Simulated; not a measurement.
# Stretching the linear Tc chain, moments started antiparallel, part 2 of 3

Does stretching change the magnetism or the channel count of the linear Tc chain, moments started antiparallel?

DFT PBE, plane waves, PAW; relaxation of a chain's period (the session's first sound run).

So far, absolute moment (μB): step 2 (relaxing the period) 4.79.

## 3. At a set period, period over the relaxed period 0.88, k-mesh 1×1×20

This step: DFT PBE, plane waves, PAW; channels and complex bands of a perfect chain.

The period is set to 0.88 times the relaxed one: shorter bonds widen the bands.

The cell differs from the one that the last finished run ended in (c 4.552 → 4.006 Å).

input.yaml

```yaml
crystal:
  lattice:
    - [7.5, 0.0, 0.0]
    - [0.0, 7.5, 0.0]
    - [0.0, 0.0, 4.0056437897]
  atoms:
    - { symbol: Tc, position: [0.5, 0.5, 0.0], spin: 1.49 }
    - { symbol: Tc, position: [0.5, 0.5, 0.5], spin: -1.49 }
magnetization:
  spin_polarized: true
kpoints:
  mp_grid: { grid: [1, 1, 20] }
scf:
  occupations: { method: fermi_dirac, width: 0.05 }
hamiltonian:
  xc: pbe
output:
  transmission:
    e_range: [-2, 2]
    de: 0.035
    kmesh: [1, 1]
    reduced_basis: true
    leads: [[0, 0]]
  stress: true
```

Command:

```sh
dft run input.yaml --threads 4 --pin off --max-ram 8192MiB --backend cpu --events-out ev --progress --plain --runs-dir out
```

Numbers of over 12 decimals in the logs are rounded to 6 here.

The log of the run:

```text
[...]
Crystal: 2 atoms, lattice volume = 225.317 Å³
Basis set: ecut = 500 eV, 5727 PW (Γ)
Bands: 21, of which v1, the nominal top of the filled ones, is band 15 counted from 1 (14 counted from 0)
Symmetry: 16 space group operations
[...]
k-points: 11 of 20
[...]
Starting moments: Σ|m| = 2.98 μB on 2 of 2 sites
[...]
SCF iter   1: F=—  HF=-10785.599523 eV  |F-HF|=—  |Δ(HF+E_count)|=         —  Δρ=2.23e-2 (↑2.23e-2 ↓2.23e-2)  dr2=5.26e0  dr2_m=4.69e-1  M=0.000 μB ∫|m|=1.147 μB  β_m=0.30  ethr=3.10e-3  ⟨swp⟩=6.2  Hψ=1164  notcnv=0
[...]
SCF iter  12: F=-10786.721369 eV  HF=-10786.721369 eV  |F-HF|=1.82e-12  |Δ(HF+E_count)|=    0.00e0  Δρ=1.18e-8 (↑1.18e-8 ↓1.18e-8)  dr2=6.57e-13  dr2_m=1.26e-13  M=0.000 μB ∫|m|=0.000 μB  ethr=1.00e-12  ⟨swp⟩=3.6  Hψ=652  notcnv=0
SCF 1 converged in 12 iterations: F = -10786.721369 eV  dr2 = 6.57e-13
[...]
WARN: the starting moments were not kept: the SCF closed with an absolute magnetisation of 2.5e-6 μB, where they sum to 2.98 μB in size (2 sites). That is at most 0.1 of that sum. Measured as dr2_m measures the in/out step, that magnetisation stands 9.8e-13 eV from none, at or under the dr2_threshold of 1.0e-7 eV: it is no larger than a step whose dr2_m would equal this threshold. The system may hold no moment; this  [...]
transmission: 12 of 72 steps passed
transmission: 18 of 72 steps passed
[...]
transmission: 72 of 72 steps passed
SCF converged after 12 iterations
Magnetization: 0.0000 μB (15.0000 up, 15.0000 down)
Absolute magnetization: 0.0000 μB (∫|ρ↑−ρ↓|, with the PAW one-centre terms)
[...]
Per-site moments (μB) at R_I (Å): [(6.379914062516821e-7, 0.826164), (-6.379914062516821e-7, 0.826164)]
Free energy (F): -10786.721369 eV
[...]
Internal energy: -10786.694908 eV  (E = F + TS)
E sigma→0 (E₀):  -10786.708138 eV
Entropy (-TS):   -0.026461 eV (-13.230 meV/atom)
Fermi energy:    -1.159913 eV
[...]
--- Stress (GPa, compression-positive) ---
       -0.242056       0.000000       0.000000
        0.000000      -0.242056       0.000000
        0.000000       0.000000      15.973918
  P = ⅓ Tr σ = 5.1633 GPa (51.633 kbar)
--- Band table (eV; the first three rows and the last of 22) ---
  k-point 0 ↑: bands = [... 11 lower, -3.1720, -3.1613, -2.9404, -0.0891, -0.0884, 1.1361, 1.1361, 2.5726, ... 2 higher]
  k-point 1 ↑: bands = [... 11 lower, -3.1573, -3.1467, -2.9135, -0.1147, -0.1140, 1.1156, 1.1156, 2.4690, ... 2 higher]
  k-point 2 ↑: bands = [... 11 lower, -3.1133, -3.1029, -2.8318, -0.1902, -0.1893, 1.0416, 1.0416, 2.1843, ... 2 higher]
  k-point 10 ↓: bands = [... 11 lower, -3.1629, -2.0025, -2.0025, -1.8408, -1.8408, -1.8349, -1.8349, 0.9266, ... 2 higher]
--- Transmission ---
  basis      : 593 plane waves across, 6 finite elements along
  points     : 1, standing for a mesh of 1 x 1
  filling    : by the input's occupations and mesh, since the crystals that have channels conduct as metals do. If one of these is a semiconductor, that mesh has misplaced its level
  energies   : 115 from -2.000000 to 1.990000 eV about the Fermi level, 0.035000 eV apart; the leads are filled to 0.000000 eV, and channels, transmission and decay are at -0.005000 eV
  crystal 0  : Tc2, at the sites [0, 0], period 4.0056 Å: whole cells are its period
    offset         : up to 0.0000 Å between an atom of the period and one for which it stands
    filled         : 21.3 meV over the level at which it is neutral
    channels       : 6.000000e0 up, 6.000000e0 down
    conductance    : 8.2646e14 S/m² at 300 K; may be off by some 0.0 % by where its bands' edges are placed, 0.0 % from the distance to neutral
```

Run time: 47 s. Hardware: 4 threads of Arm Neoverse V2, shared host; peak memory 0.65 GiB.

The column dr2 measures how far the density is from self-consistency, as an energy; F and HF (Harris–Foulkes) agree once it is small.

This step gave:

| Quantity | Value |
| --- | --- |
| energy at zero smearing | -10786.7081 eV |
| channels at the energy nearest the Fermi level, spin up | 6 |
| channels at the energy nearest the Fermi level, spin down | 6 |
| conductance of the lead as this run defines it | 6.000 G₀ |
| band gap | 0 eV |

Open channels of the lead against energy, zero at the Fermi level:

| energy (eV) | spin up | spin down |
| --- | --- | --- |
| -2.0000 | 5 | 5 |
| -1.7550 | 6 | 6 |
| -1.5100 | 6 | 6 |
| -1.2650 | 6 | 6 |
| -0.9850 | 6 | 6 |
| -0.7400 | 6 | 6 |
| -0.4950 | 6 | 6 |
| -0.2500 | 6 | 6 |
| -0.0050 | 6 | 6 |
| 0.2400 | 6 | 6 |
| 0.4850 | 6 | 6 |
| 0.7650 | 6 | 6 |
| 1.0100 | 6 | 6 |
| 1.2550 | 4 | 4 |
| 1.5000 | 4 | 4 |
| 1.7450 | 4 | 4 |

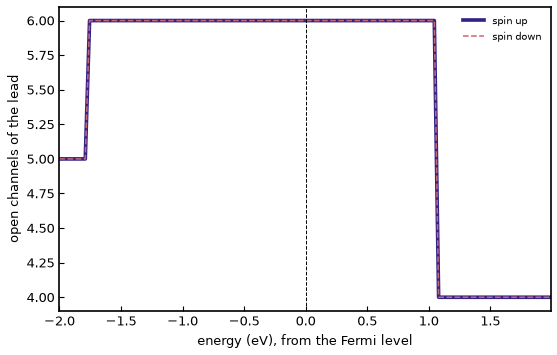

Open channels of the lead against energy.

At the computed energy nearest the Fermi level there are 6 spin-up and 6 spin-down channels, and the thermal average gives 6.00 G₀.

## 4. The chain at a fixed length, period over the relaxed period 0.92, k-mesh 1×1×20

The period is set to 0.92 times the relaxed one: shorter bonds widen the bands.

The cell differs from the one that the last finished run ended in (c 4.006 → 4.188 Å).

Changes to input.yaml since step 3:

```diff
@@ -4,3 +4,3 @@
     - [0.0, 7.5, 0.0]
-    - [0.0, 0.0, 4.0056437897]
+    - [0.0, 0.0, 4.1877185074]
   atoms:
```

The log of the run:

```text
[...]
Crystal: 2 atoms, lattice volume = 235.559 Å³
Basis set: ecut = 500 eV, 6007 PW (Γ)
Bands: 21, of which v1, the nominal top of the filled ones, is band 15 counted from 1 (14 counted from 0)
Symmetry: 16 space group operations
[...]
k-points: 11 of 20
[...]
Starting moments: Σ|m| = 2.98 μB on 2 of 2 sites
[...]
--- Transmission ---
  basis      : 593 plane waves across, 6 finite elements along
  points     : 1, standing for a mesh of 1 x 1
[...]
crystal 0  : Tc2, at the sites [0, 0], period 4.1877 Å: whole cells are its period
[...]
filled         : 15.5 meV over the level at which it is neutral
    channels       : 6.000000e0 up, 6.000000e0 down
[...]
[key lines of the parts left out:]
SCF converged after 15 iterations
Magnetization: 0.0000 μB (15.0000 up, 15.0000 down)
Free energy (F): -10787.379182 eV
Fermi energy:    -1.388907 eV
P = ⅓ Tr σ = 1.7097 GPa (17.097 kbar)
```

It took 35 s on 4 threads; peak memory 0.61 GiB; 2.1 min of CPU time.

At the computed energy nearest the Fermi level there are 6 spin-up and 6 spin-down channels, and the thermal average gives 6.00 G₀.

## 5. The chain at a fixed length, period over the relaxed period 0.96, k-mesh 1×1×19

The period is set to 0.96 times the relaxed one: shorter bonds widen the bands.

The cell differs from the one that the last finished run ended in (c 4.188 → 4.370 Å).

Changes to input.yaml since step 4:

```diff
@@ -4,3 +4,3 @@
     - [0.0, 7.5, 0.0]
-    - [0.0, 0.0, 4.1877185074]
+    - [0.0, 0.0, 4.3697932251]
   atoms:
@@ -11,3 +11,3 @@
 kpoints:
-  mp_grid: { grid: [1, 1, 20] }
+  mp_grid: { grid: [1, 1, 19] }
 scf:
```

The log of the run:

```text
[...]
Crystal: 2 atoms, lattice volume = 245.801 Å³
Basis set: ecut = 500 eV, 6223 PW (Γ)
Bands: 21, of which v1, the nominal top of the filled ones, is band 15 counted from 1 (14 counted from 0)
Symmetry: 16 space group operations
[...]
k-points: 10 of 19
[...]
Starting moments: Σ|m| = 2.98 μB on 2 of 2 sites
[...]
--- Transmission ---
  basis      : 593 plane waves across, 6 finite elements along
  points     : 1, standing for a mesh of 1 x 1
[...]
crystal 0  : Tc2, at the sites [0, 0], period 4.3698 Å: whole cells are its period
[...]
filled         : 20.1 meV over the level at which it is neutral
    channels       : 3.000000e0 up, 3.000000e0 down
[...]
[key lines of the parts left out:]
SCF converged after 18 iterations
Magnetization: 0.0000 μB (15.0000 up, 15.0000 down)
Free energy (F): -10787.634118 eV
Fermi energy:    -1.213020 eV
P = ⅓ Tr σ = 0.4972 GPa (4.972 kbar)
```

Run time: 30 s. Hardware: 4 threads; peak memory 0.61 GiB; 1.8 min of CPU time.

At the computed energy nearest the Fermi level there are 3 spin-up and 3 spin-down channels, and the thermal average gives 3.09 G₀.

Between step 3 and this run (period over the relaxed period 0.96 and k-mesh 1×1×19) the value for the conductance of the lead as this run defines it moves from 6.00 G₀ to 3.09 G₀ (-49 %).

## 6. The chain at a fixed length, period over the relaxed period 1, k-mesh 1×1×18

The period is set to 1.0 times the relaxed one, as the point of reference.

Changes to input.yaml since step 5:

```diff
@@ -4,3 +4,3 @@
     - [0.0, 7.5, 0.0]
-    - [0.0, 0.0, 4.3697932251]
+    - [0.0, 0.0, 4.5518679428]
   atoms:
@@ -11,3 +11,3 @@
 kpoints:
-  mp_grid: { grid: [1, 1, 19] }
+  mp_grid: { grid: [1, 1, 18] }
 scf:
```

The log of the run:

```text
[...]
Crystal: 2 atoms, lattice volume = 256.043 Å³
Basis set: ecut = 500 eV, 6505 PW (Γ)
Bands: 21, of which v1, the nominal top of the filled ones, is band 15 counted from 1 (14 counted from 0)
Symmetry: 16 space group operations
[...]
k-points: 10 of 18
[...]
Starting moments: Σ|m| = 2.98 μB on 2 of 2 sites
[...]
--- Transmission ---
  basis      : 593 plane waves across, 7 finite elements along
  points     : 1, standing for a mesh of 1 x 1
[...]
crystal 0  : Tc2, at the sites [0, 0], period 4.5519 Å: whole cells are its period
[...]
filled         : 13.9 meV under the level at which it is neutral
    channels       : 4.000000e0 up, 4.000000e0 down
[...]
[key lines of the parts left out:]
SCF converged after 11 iterations
Magnetization: 0.0000 μB (15.0000 up, 15.0000 down)
Free energy (F): -10787.688483 eV
Fermi energy:    -1.119191 eV
P = ⅓ Tr σ = -0.1791 GPa (-1.791 kbar)
```

The job ended after 34 s (4 threads; peak memory 0.63 GiB).

At the computed energy nearest the Fermi level there are 4 spin-up and 4 spin-down channels, and the thermal average gives 3.59 G₀.

For the conductance of the lead as this run defines it, step 3 gave 6.00 G₀; this run, with period over the relaxed period 1 and k-mesh 1×1×18, gives 3.59 G₀ (-40 %).

## 7. At a set period, period over the relaxed period 1.04, k-mesh 1×1×17

The period is set to 1.04 times the relaxed one: longer bonds narrow the bands.

The cell differs from the one that the last finished run ended in (c 4.552 → 4.734 Å).

Changes to input.yaml since step 6:

```diff
@@ -4,3 +4,3 @@
     - [0.0, 7.5, 0.0]
-    - [0.0, 0.0, 4.5518679428]
+    - [0.0, 0.0, 4.7339426605]
   atoms:
@@ -11,3 +11,3 @@
 kpoints:
-  mp_grid: { grid: [1, 1, 18] }
+  mp_grid: { grid: [1, 1, 17] }
 scf:
```

The log of the run:

```text
[...]
Crystal: 2 atoms, lattice volume = 266.284 Å³
Basis set: ecut = 500 eV, 6737 PW (Γ)
Bands: 21, of which v1, the nominal top of the filled ones, is band 15 counted from 1 (14 counted from 0)
Symmetry: 16 space group operations
[...]
k-points: 9 of 17
[...]
Starting moments: Σ|m| = 2.98 μB on 2 of 2 sites
[...]
--- Transmission ---
  basis      : 593 plane waves across, 7 finite elements along
  points     : 1, standing for a mesh of 1 x 1
[...]
crystal 0  : Tc2, at the sites [0, 0], period 4.7339 Å: whole cells are its period
[...]
filled         : 44.5 meV under the level at which it is neutral
    channels       : 3.000000e0 up, 3.000000e0 down
[...]
[key lines of the parts left out:]
SCF converged after 10 iterations
Magnetization: 0.0000 μB (15.0000 up, 15.0000 down)
Free energy (F): -10787.596590 eV
Fermi energy:    -1.033517 eV
P = ⅓ Tr σ = -0.8718 GPa (-8.718 kbar)
```

Elapsed: 41 s, on 4 threads; peak memory 0.68 GiB.

At the computed energy nearest the Fermi level there are 3 spin-up and 3 spin-down channels, and the thermal average gives 3.02 G₀. The change of length costs 0.091 eV a cell and leaves an absolute moment of 5.54 μB a cell.

Between step 3 and this run (period over the relaxed period 1.04 and k-mesh 1×1×17) the value for the conductance of the lead as this run defines it moves from 6.00 G₀ to 3.02 G₀ (-50 %).

## 8. The chain at a fixed length, period over the relaxed period 1.08, k-mesh 1×1×17

The period is set to 1.08 times the relaxed one: longer bonds narrow the bands.

The cell differs from the one that the last finished run ended in (c 4.734 → 4.916 Å).

Changes to input.yaml since step 7:

```diff
@@ -4,3 +4,3 @@
     - [0.0, 7.5, 0.0]
-    - [0.0, 0.0, 4.7339426605]
+    - [0.0, 0.0, 4.9160173782]
   atoms:
```

The log of the run:

```text
[...]
Crystal: 2 atoms, lattice volume = 276.526 Å³
Basis set: ecut = 500 eV, 7001 PW (Γ)
Bands: 21, of which v1, the nominal top of the filled ones, is band 15 counted from 1 (14 counted from 0)
Symmetry: 16 space group operations
[...]
k-points: 9 of 17
[...]
Starting moments: Σ|m| = 2.98 μB on 2 of 2 sites
[...]
--- Transmission ---
  basis      : 593 plane waves across, 7 finite elements along
  points     : 1, standing for a mesh of 1 x 1
[...]
crystal 0  : Tc2, at the sites [0, 0], period 4.9160 Å: whole cells are its period
[...]
filled         : 9.2 meV under the level at which it is neutral
    channels       : 3.000000e0 up, 3.000000e0 down
[...]
[key lines of the parts left out:]
SCF converged after 10 iterations
Magnetization: 0.0000 μB (15.0000 up, 15.0000 down)
Free energy (F): -10787.395478 eV
Fermi energy:    -1.088926 eV
P = ⅓ Tr σ = -1.4470 GPa (-14.470 kbar)
```

It took 42 s on 4 threads; peak memory 0.73 GiB; 2.6 min of CPU time.

At the computed energy nearest the Fermi level there are 3 spin-up and 3 spin-down channels, and the thermal average gives 3.00 G₀. The change of length costs 0.284 eV a cell and leaves an absolute moment of 6.09 μB a cell.

## 9. The chain at a fixed length, period over the relaxed period 1.13, k-mesh 1×1×16

The period is set to 1.13 times the relaxed one: longer bonds narrow the bands.

The cell differs from the one that the last finished run ended in (c 4.916 → 5.144 Å).

Changes to input.yaml since step 8:

```diff
@@ -4,3 +4,3 @@
     - [0.0, 7.5, 0.0]
-    - [0.0, 0.0, 4.9160173782]
+    - [0.0, 0.0, 5.1436107754]
   atoms:
@@ -11,3 +11,3 @@
 kpoints:
-  mp_grid: { grid: [1, 1, 17] }
+  mp_grid: { grid: [1, 1, 16] }
 scf:
```

The log of the run:

```text
[...]
Crystal: 2 atoms, lattice volume = 289.328 Å³
Basis set: ecut = 500 eV, 7339 PW (Γ)
Bands: 21, of which v1, the nominal top of the filled ones, is band 15 counted from 1 (14 counted from 0)
Symmetry: 16 space group operations
[...]
k-points: 9 of 16
[...]
Starting moments: Σ|m| = 2.98 μB on 2 of 2 sites
[...]
--- Transmission ---
  basis      : 593 plane waves across, 7 finite elements along
  points     : 1, standing for a mesh of 1 x 1
[...]
crystal 0  : Tc2, at the sites [0, 0], period 5.1436 Å: whole cells are its period
[...]
filled         : 44.6 meV under the level at which it is neutral
    channels       : 3.000000e0 up, 3.000000e0 down
[...]
[key lines of the parts left out:]
SCF converged after 9 iterations
Magnetization: 0.0000 μB (15.0000 up, 15.0000 down)
Free energy (F): -10787.034348 eV
Fermi energy:    -1.240103 eV
P = ⅓ Tr σ = -1.7921 GPa (-17.921 kbar)
```

Run time: 31 s. Hardware: 4 threads; peak memory 0.66 GiB.

Table of open channels of the lead by energy, zero at the Fermi level:

| energy (eV) | spin up | spin down |
| --- | --- | --- |
| -2.0000 | 3 | 3 |
| -1.7550 | 1 | 1 |
| -1.5100 | 1 | 1 |
| -1.2650 | 1 | 1 |
| -0.9850 | 0 | 0 |
| -0.7400 | 0 | 0 |
| -0.4950 | 3 | 3 |
| -0.2500 | 3 | 3 |
| -0.0050 | 3 | 3 |
| 0.2400 | 3 | 3 |
| 0.4850 | 6 | 6 |
| 0.7650 | 4 | 4 |
| 1.0100 | 4 | 4 |
| 1.2550 | 3 | 3 |
| 1.5000 | 1 | 1 |
| 1.7450 | 1 | 1 |

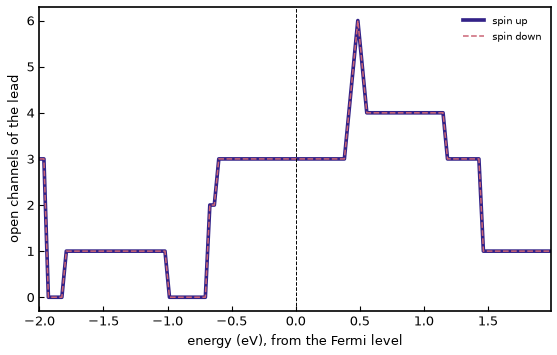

Open channels of the lead, plotted against energy.

At the computed energy nearest the Fermi level there are 3 spin-up and 3 spin-down channels, and the thermal average gives 3.00 G₀. The change of length costs 0.644 eV a cell and leaves an absolute moment of 6.64 μB a cell.

## 10. The chain at a fixed length, period over the relaxed period 1.2, k-mesh 1×1×15

The period is set to 1.2 times the relaxed one: longer bonds narrow the bands.

The cell differs from the one that the last finished run ended in (c 5.144 → 5.462 Å).

Changes to input.yaml since step 9:

```diff
@@ -4,3 +4,3 @@
     - [0.0, 7.5, 0.0]
-    - [0.0, 0.0, 5.1436107754]
+    - [0.0, 0.0, 5.4622415314]
   atoms:
@@ -11,3 +11,3 @@
 kpoints:
-  mp_grid: { grid: [1, 1, 16] }
+  mp_grid: { grid: [1, 1, 15] }
 scf:
```

The log of the run:

```text
[...]
Crystal: 2 atoms, lattice volume = 307.251 Å³
Basis set: ecut = 500 eV, 7819 PW (Γ)
Bands: 21, of which v1, the nominal top of the filled ones, is band 15 counted from 1 (14 counted from 0)
Symmetry: 16 space group operations
[...]
k-points: 8 of 15
[...]
Starting moments: Σ|m| = 2.98 μB on 2 of 2 sites
[...]
--- Transmission ---
  basis      : 593 plane waves across, 8 finite elements along
  points     : 1, standing for a mesh of 1 x 1
[...]
crystal 0  : Tc2, at the sites [0, 0], period 5.4622 Å: whole cells are its period
[...]
filled         : 23.9 meV under the level at which it is neutral
    channels       : 3.000000e0 up, 3.000000e0 down
[...]
[key lines of the parts left out:]
SCF converged after 10 iterations
Magnetization: 0.0000 μB (15.0000 up, 15.0000 down)
Free energy (F): -10786.427134 eV
Fermi energy:    -1.320143 eV
P = ⅓ Tr σ = -1.9038 GPa (-19.038 kbar)
```

It took 38 s on 4 threads; peak memory 0.66 GiB.

At the computed energy nearest the Fermi level there are 3 spin-up and 3 spin-down channels, and the thermal average gives 3.00 G₀. The change of length costs 1.254 eV a cell and leaves an absolute moment of 7.37 μB a cell.

For the conductance of the lead as this run defines it, step 3 gave 6.00 G₀; this run, with period over the relaxed period 1.2 and k-mesh 1×1×15, gives 3.00 G₀ (-50 %).

[end of part 2 of 3]

[Logs are printed without paths, hosts, clocks, repeated set-up lines and the standing remarks that a program may print on its own settings, such as how far it seeks lower states.]

[Hosts, paths, dates, database ids (printed as entryN), source tags and the programs' standing remarks are cut or masked in the printed files.]
